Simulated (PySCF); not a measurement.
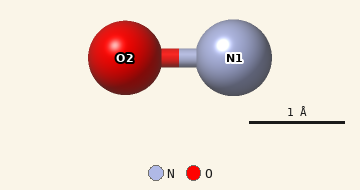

**Figure 1.** The input geometry (ball-and-stick view, seen on its broad side; atoms are numbered from 1 in the order of the input). Bond lengths as drawn: N–O 1.14 Å.

## NO (charge +1): geometry relaxation

- system: NO, charge +1
- method: BP86/def2-SVP, RKS (PySCF 2.14.0)

The atoms were displaced at random from an optimised geometry. The geometry is that of the parent species in another charge or spin state. Figures and captions count atoms from 1; the log counts them from 0 in places.

## Input file (run.py)
```python
import numpy
from pyscf import gto, dft, symm
from pyscf.hessian import thermo
from pyscf.geomopt.geometric_solver import kernel as optimise

system = gto.M(
    atom=[
    ('N', (-0.476343, 0.181559, -0.255932)),
    ('O', (0.490532, -0.179048, 0.227208)),
],
    charge=1,
    max_memory=1860,
    verbose=3,
    basis='def2-svp',
)

ks = dft.RKS(system, xc='bp86')
ks.conv_tol = 1e-10
ks.grids.level = 4
ks = ks.newton()
converged, mol_eq = optimise(ks, maxsteps=80)
print('converged:', converged)
print(mol_eq.tostring())

ks.reset(mol_eq)
system = mol_eq
ks.kernel()
etot = ks.e_tot
print('E = %.10f Eh' % etot)
hess = ks.Hessian().kernel()
modes = thermo.harmonic_analysis(system, hess)
print('frequencies (1/cm)', numpy.round(modes['freq_wavenumber'], 1))
symm.geom.TOLERANCE = 1e-3  # for the symmetry number
th = thermo.thermo(ks, modes['freq_au'], 298.15, 101325)
thermo.dump_thermo(system, th)
```

Launched with:
```bash
OMP_NUM_THREADS=1 python run.py
```

## Log
```
#|     Arguments passed to driver run_optimizer():      |#
customengine              <pyscf.geomopt.geometric_solver.PySCFEngine object>
maxiter                   80
----------------------------------------------------------
Custom engine selected.
Bonds will be generated from interatomic distances less than 1.20 times sum of covalent radii
6 internal coordinates being used (instead of 6 Cartesians)
Internal coordinate system (atoms numbered from 1):
Distance 1-2
Translation-X 1-2
Translation-Y 1-2
Translation-Z 1-2
Rotation-A 1-2
Rotation-B 1-2
Rotation-C 1-2
<class 'geometric.internal.Distance'> : 1
<class 'geometric.internal.TranslationX'> : 1
<class 'geometric.internal.TranslationY'> : 1
<class 'geometric.internal.TranslationZ'> : 1
<class 'geometric.internal.RotationA'> : 1
<class 'geometric.internal.RotationB'> : 1
<class 'geometric.internal.RotationC'> : 1
> ===== Optimization Info: ====
> Job type: Energy minimization
> Maximum number of optimization cycles: 80
> Initial / maximum trust radius (Angstrom): 0.100 / 0.300
> Convergence Criteria:
> Will converge when all 5 criteria are reached:
>  |Delta-E| < 1.00e-06
>  RMS-Grad  < 3.00e-04
>  Max-Grad  < 4.50e-04
>  RMS-Disp  < 1.20e-03
>  Max-Disp  < 1.80e-03
> === End Optimization Info ===

Geometry optimization cycle 1
Cartesian coordinates (Angstrom)
 Atom        New coordinates             dX        dY        dZ
   N  -0.476343   0.181559  -0.255932    0.000000  0.000000  0.000000
   O   0.490532  -0.179048   0.227208    0.000000  0.000000  0.000000

WARN: Mole.unit (angstrom) is changed to Bohr

converged SCF energy = -129.431705926153
--------------- SecondOrderRKS_Scanner gradients ---------------
         x                y                z
0 N    -0.1274618432     0.0475392351    -0.0636910061
1 O     0.1274619079    -0.0475389110     0.0636916094
----------------------------------------------
cycle 1: E = -129.431705926  dE = -129.432  norm(grad) = 0.212429
Step    0 : Gradient = 1.502e-01/1.502e-01 (rms/max) Energy = -129.4317059262
Hessian Eigenvalues: 5.00000e-02 5.00000e-02 5.00000e-02 ... 5.00000e-02 5.00000e-02 1.42256e+00

Geometry optimization cycle 2
Cartesian coordinates (Angstrom)
 Atom        New coordinates             dX        dY        dZ
   N  -0.452637   0.172698  -0.244102    0.023706 -0.008861  0.011830
   O   0.466825  -0.170194   0.215365   -0.023707  0.008854 -0.011843
converged SCF energy = -129.441184534892
--------------- SecondOrderRKS_Scanner gradients ---------------
         x                y                z
0 N    -0.0162653298     0.0060670213    -0.0081272460
1 O     0.0162661403    -0.0060662600     0.0081277308
----------------------------------------------
cycle 2: E = -129.441184535  dE = -0.00947861  norm(grad) = 0.0271085
Step    1 : Displace = 2.794e-02/2.794e-02 (rms/max) Trust = 1.000e-01 (=) Grad = 1.917e-02/1.917e-02 (rms/max) E (change) = -129.4411845349 (-9.479e-03) Quality = 1.195
Hessian Eigenvalues: 5.00000e-02 5.00000e-02 5.00000e-02 ... 5.00000e-02 5.00000e-02 1.24102e+00

Geometry optimization cycle 3
Cartesian coordinates (Angstrom)
 Atom        New coordinates             dX        dY        dZ
   N  -0.449178   0.171378  -0.242391    0.003459 -0.001320  0.001711
   O   0.463346  -0.168892   0.213642   -0.003479  0.001302 -0.001723
converged SCF energy = -129.441292034944
--------------- SecondOrderRKS_Scanner gradients ---------------
         x                y                z
0 N     0.0046848781    -0.0017456311     0.0023420747
1 O    -0.0046839638     0.0017463871    -0.0023415363
----------------------------------------------
cycle 3: E = -129.441292035  dE = -0.0001075  norm(grad) = 0.00780723
Step    2 : Displace = 4.087e-03/4.087e-03 (rms/max) Trust = 1.414e-01 (+) Grad = 5.521e-03/5.521e-03 (rms/max) E (change) = -129.4412920349 (-1.075e-04) Quality = 0.726
Hessian Eigenvalues: 5.00000e-02 5.00000e-02 5.00000e-02 ... 5.00000e-02 5.00000e-02 1.59844e+00

Geometry optimization cycle 4
Cartesian coordinates (Angstrom)
 Atom        New coordinates             dX        dY        dZ
   N  -0.449959   0.171649  -0.242794   -0.000781  0.000271 -0.000403
   O   0.464113  -0.169175   0.214037    0.000767 -0.000283  0.000395
converged SCF energy = -129.441301328036
--------------- SecondOrderRKS_Scanner gradients ---------------
         x                y                z
0 N    -0.0001175614     0.0000451438    -0.0000579430
1 O     0.0001184235    -0.0000443644     0.0000585199
----------------------------------------------
cycle 4: E = -129.441301328  dE = -9.29309e-06  norm(grad) = 0.000196553
Step    3 : Displace = 9.138e-04/9.138e-04 (rms/max) Trust = 1.414e-01 (=) Grad = 1.390e-04/1.393e-04 (rms/max) E (change) = -129.4413013280 (-9.293e-06) Quality = 0.975
Hessian Eigenvalues: 4.99995e-02 5.00000e-02 5.00000e-02 ... 5.00000e-02 5.00000e-02 1.63869e+00

Geometry optimization cycle 5
Cartesian coordinates (Angstrom)
 Atom        New coordinates             dX        dY        dZ
   N  -0.449948   0.171617  -0.242805    0.000011 -0.000031 -0.000011
   O   0.464084  -0.169160   0.214036   -0.000029  0.000015 -0.000001
converged SCF energy = -129.44130133613
--------------- SecondOrderRKS_Scanner gradients ---------------
         x                y                z
0 N    -0.0000007043     0.0000015725     0.0000004597
1 O     0.0000015687    -0.0000007932     0.0000001189
----------------------------------------------
cycle 5: E = -129.441301336  dE = -8.09396e-09  norm(grad) = 2.50689e-06
```

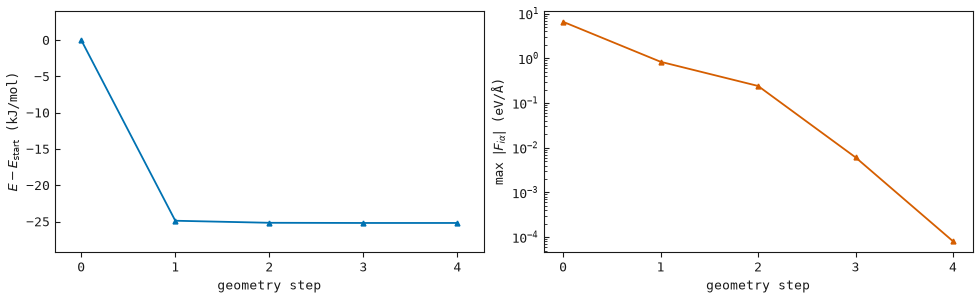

**Figure 2.** Progress of the relaxation, step by step (steps are counted from 0).

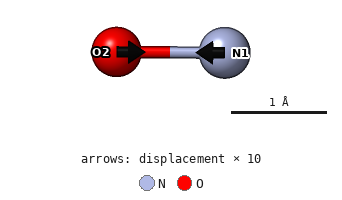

**Figure 3.** The starting structure with the displacements as black arrows, magnified 10 times (ball-and-stick view, seen at a tilt). The two geometries are laid on each other by the best rigid fit. After 4 geometry steps the energy has fallen by 25.2 kJ/mol. Largest force component: 6.6 eV/Å at the start, under 0.0001 eV/Å at the end. The largest moves after the best rigid fit, 0.031 Å, are those of N1 and O2. By element the largest moves are O 0.031 Å, N 0.031 Å. Distances before and after: N1–O2 1.139 → 1.077 Å. (Atoms are counted from 1 in the order of the input.)

```
Step    4 : Displace = 2.244e-05/2.244e-05 (rms/max) Trust = 2.000e-01 (+) Grad = 1.773e-06/1.783e-06 (rms/max) E (change) = -129.4413013361 (-8.094e-09) Quality = 1.360
Hessian Eigenvalues: 4.99995e-02 5.00000e-02 5.00000e-02 ... 5.00000e-02 5.00000e-02 1.63869e+00
Converged! =D

converged: True
N          -0.44994812        0.17161727       -0.24280511
O           0.46408370       -0.16915969        0.21403608
converged SCF energy = -129.44130133613
E = -129.4413013361 Eh
frequencies (1/cm) [2399.8]
temperature 298.1500 [K]
pressure 101325.00 [Pa]
Rotational constants [GHz] inf 58.32059 58.32059
Symmetry number 1
Zero-point energy (ZPE) 0.00547 [Eh]   14353.775 [J/mol]
                           tot       elec      trans        rot        vib
Entropy [J/mol/K]       198.297      0.000    151.167     47.129      0.001
Cv [J/mol/K]             20.797      0.000     12.472      8.314      0.010
Cp [J/mol/K]             29.111      0.000     20.786      8.314      0.010
Internal energy [J/mol]                      3718.434   2478.956  14354.043
Internal energy [Eh]   -129.43347  -129.44130
Enthalpy [J/mol]                             6197.391   2478.956  14354.043
Enthalpy [Eh]          -129.43253
Gibbs free energy [J/mol]                  -38873.049 -11572.643  14353.751
Gibbs free energy [Eh] -129.45505
```

## Trajectory as extended XYZ (Å, eV, eV/Å), 5 frames, from step=0 to step=4
```
2
Properties=species:S:1:pos:R:3:forces:R:3 step=0 energy=-3522.01614
N    -0.4763    0.1816   -0.2559    6.5544  -2.4446   3.2751
O     0.4905   -0.1790    0.2272   -6.5544   2.4445  -3.2752
2
Properties=species:S:1:pos:R:3:forces:R:3 step=1 energy=-3522.27407
N    -0.4526    0.1727   -0.2441    0.8364  -0.3120   0.4179
O     0.4668   -0.1702    0.2154   -0.8364   0.3119  -0.4179
2
Properties=species:S:1:pos:R:3:forces:R:3 step=2 energy=-3522.27699
N    -0.4492    0.1714   -0.2424   -0.2409   0.0898  -0.1204
O     0.4633   -0.1689    0.2136    0.2409  -0.0898   0.1204
2
Properties=species:S:1:pos:R:3:forces:R:3 step=3 energy=-3522.27725
N    -0.4500    0.1716   -0.2428    0.0060  -0.0023   0.0030
O     0.4641   -0.1692    0.2140   -0.0061   0.0023  -0.0030
2
Properties=species:S:1:pos:R:3:forces:R:3 step=4 energy=-3522.27725
N    -0.4499    0.1716   -0.2428    0.0000  -0.0001   0.0000
O     0.4641   -0.1692    0.2140   -0.0001   0.0000   0.0000
```

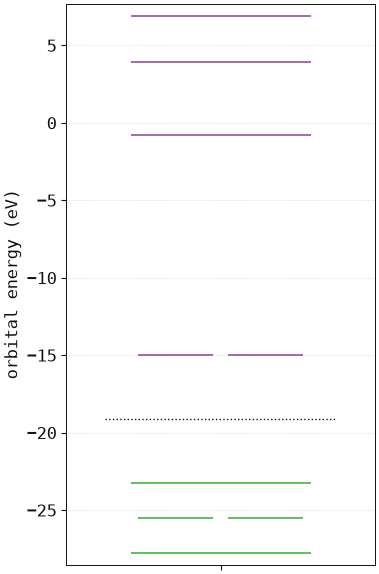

**Figure 4.** Orbital energies near the frontier; the dotted line parts filled from empty levels, and levels within 0.02 eV of each other stand side by side. Highest filled −23.27 eV, lowest empty −15.00 eV, 8.27 eV apart.

## Results in brief

- outcome: converged
- total energy: −129.441301 hartree
- basis functions: 28
- HOMO: −23.27 eV
- LUMO: −15.00 eV
- zero-point energy: 0.005467 hartree
- wavenumbers, lowest and highest: 2400 cm⁻¹
- hardware: 1 thread of Arm Neoverse V1, 24 GiB of memory available, shared host
- wall time: 12 s
- peak memory: 0.42 GiB

## Remarks

The record of the run, not the program, notes: dipole of an ion depends on the origin.
